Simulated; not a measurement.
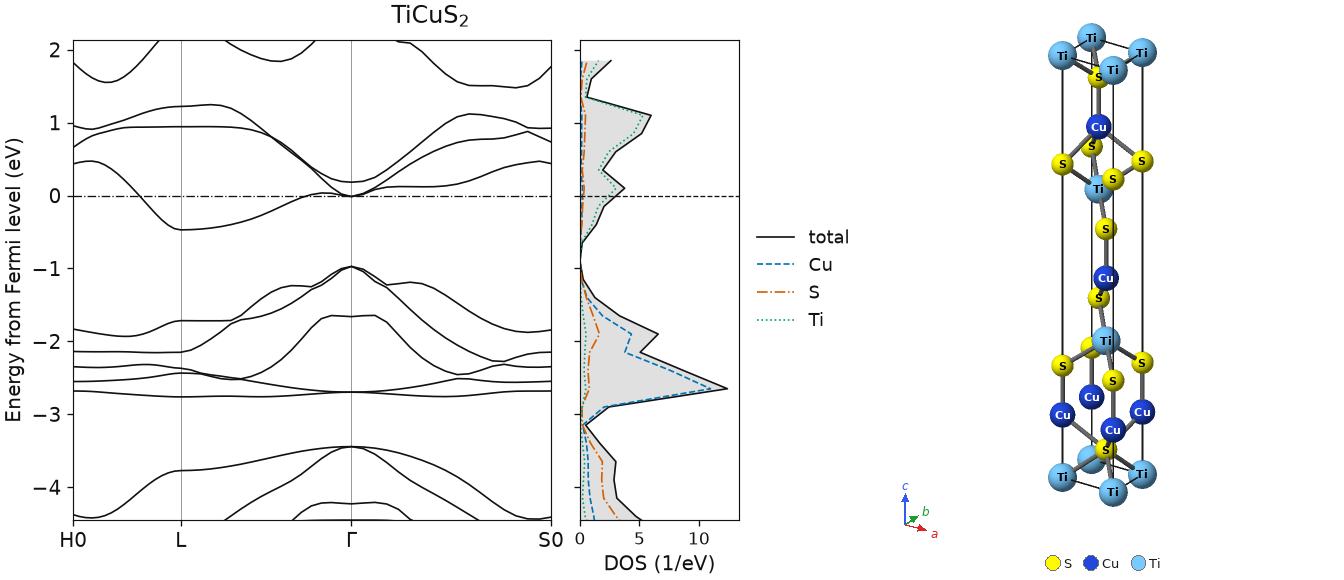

Band structure and density of states, beside the structure. Energies are counted from the Fermi level. The partial curves are projected on Löwdin-orthogonalised atomic shells.

The input:

```
crystal:
  lattice:
    - [1.7814935, 3.08563657, 0.0]
    - [-1.7814935, 3.08563657, 0.0]
    - [0.0, -2.05708767, 6.37354041]
  atoms:
    - { symbol: S, position: [0.735, 0.735, 0.205] }
    - { symbol: S, position: [0.2579, 0.2579, 0.7737] }
    - { symbol: Cu, position: [0.8517, 0.8517, 0.5551] }
    - { symbol: Ti, position: [0.0, 0.0, 0.0] }
  symmetry: { tolerance: 0.0003 }
kpoints:
  mp_grid: { grid: [11, 11, 6], shift: [0, 0, 0] }
  band_path:
    path:
      - [0.3680569, -0.31597155, -0.18402845]
      - [0.0, -0.5, 0.0]
      - [0.0, 0.0, 0.0]
      - [0.34201423, -0.34201423, 0.0]
    npoints: 17
magnetization:
  spin_polarized: false
scf:
  occupations: { method: gaussian, width: 0.0683 }
  lower_state_search: "off"
  max_iter: 200
hamiltonian:
  pseudopotentials: { kind: paw }
  xc: r2scan
basis:
  ecutwfc: 500
  fft_grid_basis: typed
output:
  forces: true
  stress: true
  eigenvalues: true
  bader: true
  populations: true
  elf: true
  write_potential: true
  volumetric_format: npy
  dos:
    e_range: [-12, 8]
    de: 0.05
    projected: { site_lists: { Cu: [Cu], S: [S], Ti: [Ti] } }
checkpoint:
  read: saved_state
```

**Is there a gap at the Fermi level?**

A metal: bands cross the Fermi level along this path.

**Where is the tallest peak in the window, and which states make it?**

The tallest peak in the window is at −2.7 eV; by projected weight it is Cu (90 %).

The structure was built from a prototype or by substitution, so it need not be a known phase. The atoms aren't at rest in this cell (largest force 1.1 eV/Å), so the relaxed material can differ.

The run behind this (4 atoms in its input) took 72 s of wall time on one thread (processor not recorded). The program was a development build.
